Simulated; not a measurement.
## Li on Ti(0001): change of the work function

How does Li on the fcc site change the work function of Ti(0001) as the layer fills?

Main program and level: unnamed code; plane-wave DFT, PBE, built-in PAW.

**1. Starting point**

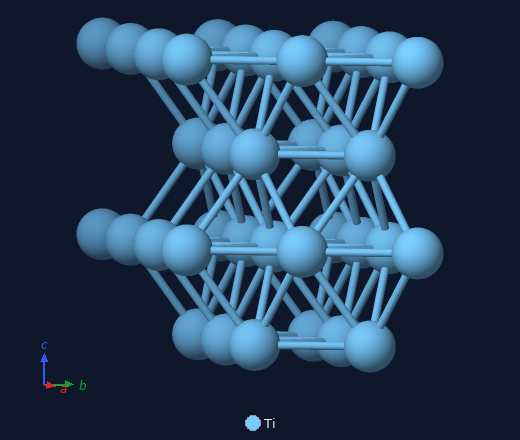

The starting structure, seen from the side, with the c axis up (titanium blue). 3×2×1 cells are drawn. Some periodic images of atoms are drawn too.

The cell holds 4 atoms: 4 Ti. Its edges and angles: a = 2.950 Å, b = 2.950 Å, c = 25.027 Å, α = 90.0°, β = 90.0°, γ = 60.0°. Vacuum lies along c.

Coordinates:

```cif
data_structure
_symmetry_space_group_name_H-M 'P 1'
_symmetry_Int_Tables_number 1
_cell_length_a 2.9500
_cell_length_b 2.9500
_cell_length_c 25.0269
_cell_angle_alpha 90.000
_cell_angle_beta 90.000
_cell_angle_gamma 60.000
_cell_volume 188.62
loop_
_atom_site_label
_atom_site_type_symbol
_atom_site_fract_x
_atom_site_fract_y
_atom_site_fract_z
_atom_site_occupancy
Ti1 Ti 0.66667 0.66667 0.35961 1
Ti2 Ti 0.00000 0.00000 0.45320 1
Ti3 Ti 0.66667 0.66667 0.54680 1
Ti4 Ti 0.00000 0.00000 0.64039 1
```

**2. The clean slab**

The bare slab comes first, as the zero from which every change is counted. The two lowest layers are held at bulk places and the upper ones relax. The dipole correction removes the false field that a one-sided slab makes across the periodic vacuum, so each face gets a flat vacuum level of its own.

Input file input.yaml:

```yaml
crystal:
  lattice:
    - [2.95, 0.0, 0.0]
    - [1.475, 2.5547749412, 0.0]
    - [0.0, 0.0, 25.0269]
  atoms:
    - { symbol: Ti, position: [0.6666666667, 0.6666666667, 0.3596130564] }
    - { symbol: Ti, position: [0.0, 0.0, 0.4532043521] }
    - { symbol: Ti, position: [0.6666666667, 0.6666666667, 0.5467956479] }
    - { symbol: Ti, position: [0.0, 0.0, 0.6403869436] }
kpoints:
  mp_grid: { grid: [12, 12, 1] }
hamiltonian:
  xc: pbe
scf:
  occupations: { method: fermi_dirac, width: 0.1 }
  convergence: { dr2_threshold: 1.0e-08 }
efield:
  axis: 3
  dipole_correction: true
  ramp_position: 0.97
  ramp_width: 0.06
relax:
  f_tol: 0.02
  max_steps: 60
  constraints: [{ sites: [0, 1] }]
output:
  write_potential: true
  write_density: true
  volumetric_format: npy
```

Run with:

```
$ dft run input.yaml --threads 4 --pin off --max-ram 16384MiB --backend cpu --events-out ev --progress --plain --runs-dir out
```

Numbers of over 12 decimals in the logs are rounded to 6 here.

What it wrote:

```text
Engine: dft, aarch64-unknown-linux-gnu
Pseudopotentials: kind: paw
Pseudopotential: Ti, paw, valence charge 12, recommended cutoff 420 eV (normal), Ti.paw
Functional definition: PBE
  parameter kappa = 0.804
  parameter beta = 0.066725
  exchange = pbe_x(kappa = kappa, mu = beta*pi^2/3)
  correlation = pbe_c(beta = beta)
Crystal: 4 atoms, lattice volume = 188.617 Å³
Basis set: ecut = 420 eV, 3611 PW (Γ), exchange–correlation on 40×40×360 points (8 copies of the dense FFT grid, shifted against one another)
Bands: 29, of which v1, the nominal top of the filled ones, is band 24 counted from 1 (23 counted from 0)
Symmetry: 6 space group operations
k-points: 19 of 144 (time reversal used)
Non-local potential: Ti, projectors of the file, l = 0: 3, l = 1: 2, l = 2: 3, l = 3: 1
PAW form: soft (Blöchl's): semilocal exchange-correlation on the pseudo side does not see the compensation charge
PAW one-centre angular grid: Ti, 590 points (default); XC on 64 Gauss nodes
Initial density: superposition of atomic densities (neutral atoms: chi_scale 0, normalization atom), corrected by the library's trained network
Initial wavefunctions: pseudopotential atomic-orbital guess
Functional: x = pbe(κ = 0.804, μ = 0.219515), c = pbe(β = 0.066725)
SCF iter   1: F=—  HF=-9996.827743 eV  |F-HF|=—  |Δ(HF+E_count)|=         —  Δρ=6.22e-3  dr2=3.89e-1  ethr=1.77e-3  p=0.000 e·Å  D=5.72e-14 V/Å  ΔV_dip=-0.00 eV  dr2_dipole=9.47e-6  V_vac-E_F(+/−)=4.09/4.09 eV  ⟨swp⟩=7.0  Hψ=5629  notcnv=0
efield: sawtooth ramp at fractional position 0.9700 (set: `efield.ramp_position`, or a place that a band, a saddle search or an elastic batch's reference lends), width 0.0600; the density the first Hamiltonian is built on has a dipole p = 0.000 e·Å; the dipole correction subtracts the counter field D = 5.72e-14 V/Å, which shifts the + side's vacuum level by -0.00 eV against the − side's; the planar-averaged density in the ramp window peaks in size at 3.0e-5 e/Å³
automatic band count: the SCF goes on with 34 bands, as 29 were too few: the levels above may hold too much charge
preconditioner: auto → LDOS  [metal: Δε(μ)=0.033 eV  Ē_g=2.762 eV  σ=0.100 eV  W_gap=0.08  n_scr=16 (ndim 8)  ℏωp=10.8 eV  f_vac=0.550  D(μ)=8.41/eV (n_scr^D=88)  β→1.0]
SCF iter   2: F=—  HF=-9996.820566 eV  |F-HF|=—  |Δ(HF+E_count)|=   7.18e-3  Δρ=2.07e-3  dr2=1.66e-2  ethr=8.11e-4  p=-0.000 e·Å  D=-3.83e-5 V/Å  ΔV_dip=0.00 eV  dr2_dipole=2.48e-6  V_vac-E_F(+/−)=4.36/4.36 eV  ⟨swp⟩=1.9  Hψ=850  notcnv=0
SCF iter   3: F=—  HF=-9996.820324 eV  |F-HF|=—  |Δ(HF+E_count)|=   2.43e-4  Δρ=7.15e-4  dr2=2.59e-3  ethr=3.45e-5  p=-0.000 e·Å  D=-4.47e-5 V/Å  ΔV_dip=0.00 eV  dr2_dipole=9.85e-8  V_vac-E_F(+/−)=4.36/4.36 eV  ⟨swp⟩=2.1  Hψ=828  notcnv=0
SCF iter   4: F=—  HF=-9996.820197 eV  |F-HF|=—  |Δ(HF+E_count)|=   1.27e-4  Δρ=1.83e-4  dr2=7.43e-5  ethr=5.40e-6  p=-0.000 e·Å  D=-7.22e-6 V/Å  ΔV_dip=0.00 eV  dr2_dipole=6.13e-7  V_vac-E_F(+/−)=4.39/4.39 eV  ⟨swp⟩=2.0  Hψ=788  notcnv=0
SCF iter   5: F=—  HF=-9996.820294 eV  |F-HF|=—  |Δ(HF+E_count)|=   9.74e-5  Δρ=1.05e-4  dr2=4.27e-5  ethr=1.55e-7  p=-0.000 e·Å  D=-6.02e-6 V/Å  ΔV_dip=0.00 eV  dr2_dipole=2.14e-9  V_vac-E_F(+/−)=4.40/4.40 eV  ⟨swp⟩=3.4  Hψ=1271  notcnv=0
SCF iter   6: F=—  HF=-9996.820299 eV  |F-HF|=—  |Δ(HF+E_count)|=   5.17e-6  Δρ=3.45e-5  dr2=6.91e-6  ethr=8.90e-8  p=0.000 e·Å  D=5.34e-6 V/Å  ΔV_dip=-0.00 eV  dr2_dipole=4.49e-12  V_vac-E_F(+/−)=4.41/4.41 eV  ⟨swp⟩=2.2  Hψ=859  notcnv=0
SCF iter   7: F=—  HF=-9996.820326 eV  |F-HF|=—  |Δ(HF+E_count)|=   2.63e-5  Δρ=9.73e-6  dr2=2.31e-7  ethr=1.44e-8  p=0.000 e·Å  D=4.34e-6 V/Å  ΔV_dip=-0.00 eV  dr2_dipole=2.61e-10  V_vac-E_F(+/−)=4.41/4.41 eV  ⟨swp⟩=1.5  Hψ=670  notcnv=0
SCF iter   8: F=—  HF=-9996.820326 eV  |F-HF|=—  |Δ(HF+E_count)|=   3.11e-7  Δρ=4.96e-6  dr2=7.05e-8  ethr=4.82e-10  p=0.000 e·Å  D=3.41e-6 V/Å  ΔV_dip=-0.00 eV  dr2_dipole=1.15e-11  V_vac-E_F(+/−)=4.41/4.41 eV  ⟨swp⟩=3.0  Hψ=1249  notcnv=0
SCF iter   9: F=-9996.820326 eV  HF=-9996.820326 eV  |F-HF|=4.66e-9  |Δ(HF+E_count)|=   1.10e-8  Δρ=1.31e-6  dr2=3.16e-9  ethr=2.08e-11  p=0.000 e·Å  D=1.86e-6 V/Å  ΔV_dip=-0.00 eV  dr2_dipole=2.64e-11  V_vac-E_F(+/−)=4.41/4.41 eV  ⟨swp⟩=7.9  Hψ=4145  notcnv=0
SCF 1 converged in 9 iterations: F = -9996.820326 eV  dr2 = 3.16e-9
  greatest PAW one-centre occupation: 0.999 electrons in one spin orbital (limit 2), on the Ti atom at site 2 (counted from 0), in its partial waves of l = 0
relax step   1: F+E_penalty+E_count = -9996.82032589 eV  Δ(F+E_penalty+E_count) = +0.000e0 eV  max|allowed force component| = 6.136e-1 eV/Å  Δτ_max = 0.0000 Å  (9 SCF iters, accepted)
Bands: 34, of which v1, the nominal top of the filled ones, is band 24 counted from 1 (23 counted from 0)
Initial density: handed on by an earlier stage of this run
Initial wavefunctions: those handed on with the density
SCF iter   1: F=—  HF=-9997.020719 eV  |F-HF|=—  |Δ(HF+E_count)|=         —  Δρ=1.54e-2  dr2=3.23e0  ethr=3.10e-3  p=0.000 e·Å  D=6.90e-7 V/Å  ΔV_dip=-0.00 eV  dr2_dipole=2.03e-1  V_vac-E_F(+/−)=4.45/4.45 eV  ⟨swp⟩=4.8  Hψ=1854  notcnv=0
efield: sawtooth ramp at fractional position 0.9700 (set: `efield.ramp_position`, or a place that a band, a saddle search or an elastic batch's reference lends), width 0.0600; the density the first Hamiltonian is built on has a dipole p = 0.000 e·Å; the dipole correction subtracts the counter field D = 6.90e-7 V/Å, which shifts the + side's vacuum level by -0.00 eV against the − side's; the planar-averaged density in the ramp window peaks in size at 8.7e-6 e/Å³
preconditioner: auto → LDOS  [metal: Δε(μ)=0.006 eV  Ē_g=2.864 eV  σ=0.100 eV  W_gap=0.02  n_scr=16 (ndim 8)  ℏωp=10.8 eV  f_vac=0.560  D(μ)=7.32/eV (n_scr^D=62)  β→1.0]
SCF iter   2: F=—  HF=-9996.896701 eV  |F-HF|=—  |Δ(HF+E_count)|=   1.24e-1  Δρ=7.26e-3  dr2=5.18e-1  ethr=3.10e-3  p=0.018 e·Å  D=1.74e-2 V/Å  ΔV_dip=-0.44 eV  dr2_dipole=8.81e-2  V_vac-E_F(+/−)=4.00/4.43 eV  ⟨swp⟩=2.1  Hψ=1128  notcnv=0
SCF iter   3: F=—  HF=-9996.864918 eV  |F-HF|=—  |Δ(HF+E_count)|=   3.18e-2  Δρ=2.42e-3  dr2=6.44e-2  ethr=1.08e-3  p=0.007 e·Å  D=6.93e-3 V/Å  ΔV_dip=-0.17 eV  dr2_dipole=1.04e-2  V_vac-E_F(+/−)=4.26/4.43 eV  ⟨swp⟩=2.1  Hψ=988  notcnv=0
SCF iter   4: F=—  HF=-9996.859779 eV  |F-HF|=—  |Δ(HF+E_count)|=   5.14e-3  Δρ=9.85e-4  dr2=8.07e-3  ethr=1.34e-4  p=0.007 e·Å  D=6.69e-3 V/Å  ΔV_dip=-0.17 eV  dr2_dipole=2.47e-3  V_vac-E_F(+/−)=4.26/4.43 eV  ⟨swp⟩=2.1  Hψ=974  notcnv=0
SCF iter   5: F=—  HF=-9996.859571 eV  |F-HF|=—  |Δ(HF+E_count)|=   2.08e-4  Δρ=1.72e-4  dr2=9.56e-5  ethr=1.68e-5  p=0.006 e·Å  D=5.68e-3 V/Å  ΔV_dip=-0.14 eV  dr2_dipole=1.68e-5  V_vac-E_F(+/−)=4.29/4.43 eV  ⟨swp⟩=1.9  Hψ=759  notcnv=0
SCF iter   6: F=—  HF=-9996.859598 eV  |F-HF|=—  |Δ(HF+E_count)|=   2.75e-5  Δρ=9.00e-5  dr2=6.59e-5  ethr=1.99e-7  p=0.005 e·Å  D=5.13e-3 V/Å  ΔV_dip=-0.13 eV  dr2_dipole=5.10e-6  V_vac-E_F(+/−)=4.30/4.43 eV  ⟨swp⟩=2.3  Hψ=888  notcnv=0
SCF iter   7: F=—  HF=-9996.859606 eV  |F-HF|=—  |Δ(HF+E_count)|=   8.13e-6  Δρ=5.04e-5  dr2=8.15e-6  ethr=1.37e-7  p=0.005 e·Å  D=4.68e-3 V/Å  ΔV_dip=-0.12 eV  dr2_dipole=1.85e-6  V_vac-E_F(+/−)=4.31/4.43 eV  ⟨swp⟩=1.7  Hψ=678  notcnv=0
SCF iter   8: F=—  HF=-9996.859637 eV  |F-HF|=—  |Δ(HF+E_count)|=   3.11e-5  Δρ=1.65e-5  dr2=1.25e-6  ethr=1.70e-8  p=0.005 e·Å  D=4.37e-3 V/Å  ΔV_dip=-0.11 eV  dr2_dipole=3.61e-8  V_vac-E_F(+/−)=4.32/4.43 eV  ⟨swp⟩=2.5  Hψ=1020  notcnv=0
SCF iter   9: F=—  HF=-9996.859637 eV  |F-HF|=—  |Δ(HF+E_count)|=   1.30e-7  Δρ=6.35e-6  dr2=1.45e-7  ethr=2.60e-9  p=0.004 e·Å  D=4.27e-3 V/Å  ΔV_dip=-0.11 eV  dr2_dipole=6.59e-9  V_vac-E_F(+/−)=4.32/4.43 eV  ⟨swp⟩=2.1  Hψ=814  notcnv=0
SCF iter  10: F=—  HF=-9996.859637 eV  |F-HF|=—  |Δ(HF+E_count)|=   2.23e-8  Δρ=1.77e-6  dr2=1.75e-8  ethr=3.01e-10  p=0.004 e·Å  D=4.25e-3 V/Å  ΔV_dip=-0.11 eV  dr2_dipole=1.63e-9  V_vac-E_F(+/−)=4.32/4.43 eV  ⟨swp⟩=2.6  Hψ=940  notcnv=0
SCF iter  11: F=-9996.859637 eV  HF=-9996.859637 eV  |F-HF|=8.57e-10  |Δ(HF+E_count)|=   7.38e-9  Δρ=6.03e-7  dr2=2.44e-9  ethr=2.08e-11  p=0.004 e·Å  D=4.24e-3 V/Å  ΔV_dip=-0.11 eV  dr2_dipole=4.98e-10  V_vac-E_F(+/−)=4.32/4.43 eV  ⟨swp⟩=9.3  Hψ=3722  notcnv=0
SCF 2 converged in 11 iterations: F = -9996.859637 eV  dr2 = 2.44e-9
  greatest PAW one-centre occupation: 0.999 electrons in one spin orbital (limit 2), on the Ti atom at site 1 (counted from 0), in its partial waves of l = 0
relax step   2: F+E_penalty+E_count = -9996.85963747 eV  Δ(F+E_penalty+E_count) = -3.931e-2 eV  max|allowed force component| = 4.318e-1 eV/Å  Δτ_max = 0.1956 Å  (11 SCF iters, accepted)
iter 1 solved again at ethr=1.59e-3 eV; its pass at ethr=3.10e-3 eV (dr2=7.66e-1 eV) is discarded
SCF iter   1: F=—  HF=-9996.908496 eV  |F-HF|=—  |Δ(HF+E_count)|=         —  Δρ=7.69e-3  dr2=8.62e-1  ethr=1.59e-3  p=0.004 e·Å  D=4.24e-3 V/Å  ΔV_dip=-0.11 eV  dr2_dipole=4.10e-2  V_vac-E_F(+/−)=4.31/4.42 eV  ⟨swp⟩=1.0  Hψ=2302  notcnv=0
efield: sawtooth ramp at fractional position 0.9700 (set: `efield.ramp_position`, or a place that a band, a saddle search or an elastic batch's reference lends), width 0.0600; the density the first Hamiltonian is built on has a dipole p = 0.004 e·Å; the dipole correction subtracts the counter field D = 4.24e-3 V/Å, which shifts the + side's vacuum level by -0.11 eV against the − side's; the planar-averaged density in the ramp window peaks in size at 7.3e-6 e/Å³
preconditioner: auto → LDOS  [metal: Δε(μ)=0.012 eV  Ē_g=2.791 eV  σ=0.100 eV  W_gap=0.03  n_scr=16 (ndim 8)  ℏωp=10.8 eV  f_vac=0.555  D(μ)=7.84/eV (n_scr^D=74)  β→1.0]
SCF iter   2: F=—  HF=-9996.881424 eV  |F-HF|=—  |Δ(HF+E_count)|=   2.71e-2  Δρ=3.90e-3  dr2=1.36e-1  ethr=1.59e-3  p=-0.001 e·Å  D=-1.03e-3 V/Å  ΔV_dip=0.03 eV  dr2_dipole=2.98e-5  V_vac-E_F(+/−)=4.46/4.44 eV  ⟨swp⟩=2.1  Hψ=803  notcnv=0
SCF iter   3: F=—  HF=-9996.876836 eV  |F-HF|=—  |Δ(HF+E_count)|=   4.59e-3  Δρ=1.02e-3  dr2=7.96e-3  ethr=2.84e-4  p=0.001 e·Å  D=1.33e-3 V/Å  ΔV_dip=-0.03 eV  dr2_dipole=4.47e-4  V_vac-E_F(+/−)=4.39/4.43 eV  ⟨swp⟩=2.0  Hψ=893  notcnv=0
SCF iter   4: F=—  HF=-9996.876294 eV  |F-HF|=—  |Δ(HF+E_count)|=   5.42e-4  Δρ=2.15e-4  dr2=1.88e-4  ethr=1.66e-5  p=0.001 e·Å  D=1.32e-3 V/Å  ΔV_dip=-0.03 eV  dr2_dipole=4.33e-5  V_vac-E_F(+/−)=4.39/4.43 eV  ⟨swp⟩=2.0  Hψ=779  notcnv=0
SCF iter   5: F=—  HF=-9996.876314 eV  |F-HF|=—  |Δ(HF+E_count)|=   2.03e-5  Δρ=8.59e-5  dr2=4.19e-5  ethr=3.92e-7  p=0.002 e·Å  D=1.54e-3 V/Å  ΔV_dip=-0.04 eV  dr2_dipole=6.00e-6  V_vac-E_F(+/−)=4.39/4.42 eV  ⟨swp⟩=2.3  Hψ=962  notcnv=0
SCF iter   6: F=—  HF=-9996.876353 eV  |F-HF|=—  |Δ(HF+E_count)|=   3.85e-5  Δρ=3.19e-5  dr2=6.27e-6  ethr=8.73e-8  p=0.002 e·Å  D=1.75e-3 V/Å  ΔV_dip=-0.04 eV  dr2_dipole=2.46e-7  V_vac-E_F(+/−)=4.38/4.42 eV  ⟨swp⟩=2.0  Hψ=789  notcnv=0
SCF iter   7: F=—  HF=-9996.876383 eV  |F-HF|=—  |Δ(HF+E_count)|=   3.04e-5  Δρ=1.32e-5  dr2=9.85e-7  ethr=1.31e-8  p=0.002 e·Å  D=1.88e-3 V/Å  ΔV_dip=-0.05 eV  dr2_dipole=1.33e-7  V_vac-E_F(+/−)=4.38/4.42 eV  ⟨swp⟩=2.1  Hψ=797  notcnv=0
SCF iter   8: F=—  HF=-9996.876384 eV  |F-HF|=—  |Δ(HF+E_count)|=   1.86e-7  Δρ=5.15e-6  dr2=2.26e-7  ethr=2.05e-9  p=0.002 e·Å  D=1.96e-3 V/Å  ΔV_dip=-0.05 eV  dr2_dipole=1.79e-8  V_vac-E_F(+/−)=4.37/4.42 eV  ⟨swp⟩=2.1  Hψ=829  notcnv=0
SCF iter   9: F=-9996.876384 eV  HF=-9996.876384 eV  |F-HF|=5.95e-9  |Δ(HF+E_count)|=   1.34e-8  Δρ=1.63e-6  dr2=7.68e-9  ethr=2.08e-11  p=0.002 e·Å  D=1.99e-3 V/Å  ΔV_dip=-0.05 eV  dr2_dipole=3.83e-10  V_vac-E_F(+/−)=4.37/4.42 eV  ⟨swp⟩=8.6  Hψ=4536  notcnv=0
SCF 3 converged in 9 iterations: F = -9996.876384 eV  dr2 = 7.68e-9
relax step   3: F+E_penalty+E_count = -9996.87638356 eV  Δ(F+E_penalty+E_count) = -1.675e-2 eV  max|allowed force component| = 1.190e-2 eV/Å  Δτ_max = 0.0899 Å  (9 SCF iters, accepted)
NSCF: frozen V_eff on 19 k-points
the band table was solved once a step of the walk had ended and its energy, with any forces and stress, was formed, with the checks that follow a solve (2893 applications of the Hamiltonian). They found nothing against the state; the energy, forces and stress were not computed again (output.eigenvalues in the input reference)
WARN: The input density's exchange-correlation potential varies sharply where the density is thin. Do not read a vacuum level from v_tot or v_xc, or from such a field of the output density. On a cell that repeats whose density bears no net charge and no dipole along the vacuum's axis use v_es (v_loc + v_h of the components); under efield.dipole_correction with no amplitude use v_es + v_field, which holds any external [...]
SCF converged after 9 iterations
Free energy (F): -9996.876384 eV
Harris-Foulkes:  -9996.876384 eV  (|F-HF|=5.95e-9)
Internal energy: -9996.623465 eV  (E = F + TS)
E sigma→0 (E₀):  -9996.749924 eV
Entropy (-TS):   -0.252919 eV (-63.230 meV/atom)
Fermi energy:    2.290332 eV
Dipole field:    D = 0.002018 V/Å  (p = 0.002104 e·Å, saw-weighted, corrected)
Work function:   Φ+ = 4.3729 eV   Φ− = 4.4234 eV
Levels:          The Fermi level and band energies are counted from a zero that moves with the ramp; work functions are not
--- Per-component energies (eV) ---
  E_band       = -1160.708086
  E_kinetic    = 1085.706683
  E_local      = -50168.131695  (includes V_loc(G=0)·N_el)
  E_nonlocal   = 34.277157
  E_hartree    = 24527.751569
  E_xc         = -386.964372
  E_vxc        = -483.802244  (∫ρ·V_xc dr)
  E_paw        = -4190.770097  (= ΣΔE_a)
  E_vpaw       = -684.249600  (= ΣTr[D̂ρ^β])
  E_aug_tail   = 0.000492  (compensation charges beyond the density's cutoff)
  E_efield     = 0.000002  (sawtooth field / dipole correction)
  E_vefield    = 0.000915  (∫n·V_field dr)
  E_ewald      = 19101.506797
  E_smearing   = -0.252919  (= −TS)
  E_closure    = -0.000000  (closes the sum)
  Σ components = -9996.876384   (vs F -9996.876384, Δ=0.00e0)
--- Forces (eV/Å), atoms counted from 1 ---
  atom   1  Ti     0.00000000     0.00000000     0.60717096
  atom   2  Ti     0.00000000    -0.00000000    -0.58698495
  atom   3  Ti     0.00000000     0.00000000    -0.00824482
  atom   4  Ti    -0.00000000    -0.00000000    -0.01190260
  max |Σ_I F_I| component: 3.86e-5 eV/Å
--- Band table (eV; the first three rows and the last of 19) ---
  k-point 0: bands = [... 20 lower, 2.0512, 2.2819, 2.7160, 2.7943, 2.9364, 2.9364, 3.0094, 3.0094, ... 6 higher]
  k-point 1: bands = [... 20 lower, 1.9894, 2.2496, 2.5399, 2.6448, 2.8456, 2.9373, 3.0405, 3.0898, ... 6 higher]
  k-point 2: bands = [... 20 lower, 1.7486, 2.0197, 2.1514, 2.4575, 2.5617, 2.7274, 3.0024, 3.2370, ... 6 higher]
  k-point 18: bands = [... 20 lower, 1.1279, 1.5089, 1.5929, 2.2386, 2.2466, 2.3803, 2.4174, 2.5706, ... 6 higher]
--- Relaxed structure (3 steps of the walk, 3 accepted, 0 SCFs on fresh bases) ---
  F+E_penalty+E_count = -9996.87638356 eV   max|allowed force component| = 1.190e-2 eV/Å
  atoms:
    - { symbol: Ti, position: [0.666667, 0.666667, 0.3596130564] }
    - { symbol: Ti, position: [0.0, 0.0, 0.4532043521] }
    - { symbol: Ti, position: [0.666667, 0.666667, 0.549513] }
    - { symbol: Ti, position: [0, 0, 0.636167] }
```

It took 10 s on 4 threads of Arm Neoverse V1, shared host; peak memory 0.51 GiB.

The steps of the relaxation:

| step | energy less that of the first step (eV) | largest force component (eV/Å) |
| --- | --- | --- |
| 1 | 0.0000 | 0.6136 |
| 2 | -0.0393 | 0.4318 |
| 3 | -0.0561 | 0.0119 |

The run keeps the 6 symmetry operations that it works with, so distortions that break them were not tested.

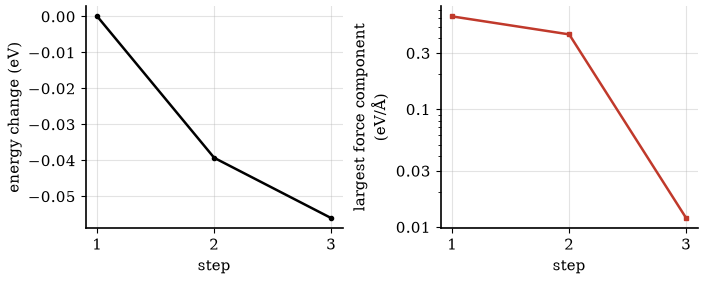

Energy and largest force along the relaxation.

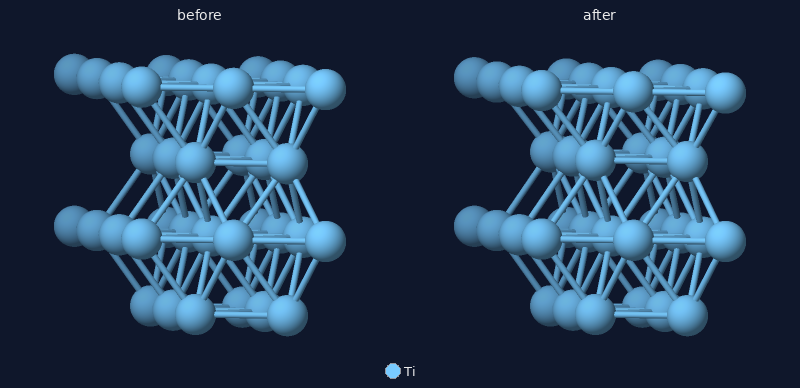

Before and after, at one scale.

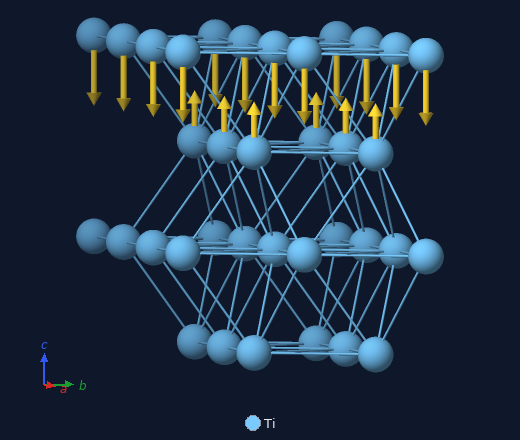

Displacements in the relaxation, exaggerated; the longest in the cell stands for 0.11 Å. 3×2×1 cells are drawn. Some periodic images of atoms are drawn too.

The atoms that moved most (Å):

| atom | dx | dy | dz | length |
| --- | --- | --- | --- | --- |
| Ti4 | 0.000 | 0.000 | -0.106 | 0.106 |
| Ti3 | 0.000 | 0.000 | 0.068 | 0.068 |

The relaxed structure:

```cif
data_structure
_symmetry_space_group_name_H-M 'P 1'
_symmetry_Int_Tables_number 1
_cell_length_a 2.9500
_cell_length_b 2.9500
_cell_length_c 25.0269
_cell_angle_alpha 90.000
_cell_angle_beta 90.000
_cell_angle_gamma 60.000
_cell_volume 188.62
loop_
_atom_site_label
_atom_site_type_symbol
_atom_site_fract_x
_atom_site_fract_y
_atom_site_fract_z
_atom_site_occupancy
Ti1 Ti 0.66667 0.66667 0.35961 1
Ti2 Ti 0.00000 0.00000 0.45320 1
Ti3 Ti 0.66667 0.66667 0.54951 1
Ti4 Ti 0.00000 0.00000 0.63617 1
```

Numbers from this step:

| Property | Result |
| --- | --- |
| energy at zero smearing | -9996.7499 eV |
| work function, upper face | 4.373 eV |
| work function, lower face | 4.423 eV |
| dipole along the normal | 0.002104 e·Å |
| step between the vacuum levels | -0.05051 eV |

(Continued in part 2 of 4.)

[Logs are printed without paths, hosts, clocks, repeated set-up lines and the standing remarks that a program may print on its own settings, such as how far it seeks lower states.]

[Hosts, paths, dates, database ids (printed as entryN), source tags and the programs' standing remarks are cut or masked in the printed files.]

[Maps of the electrostatic potential energy from the program leave out the sawtooth potential of an applied field or a dipole correction, so their vacuum need not be flat; planar profiles and work functions include it.]
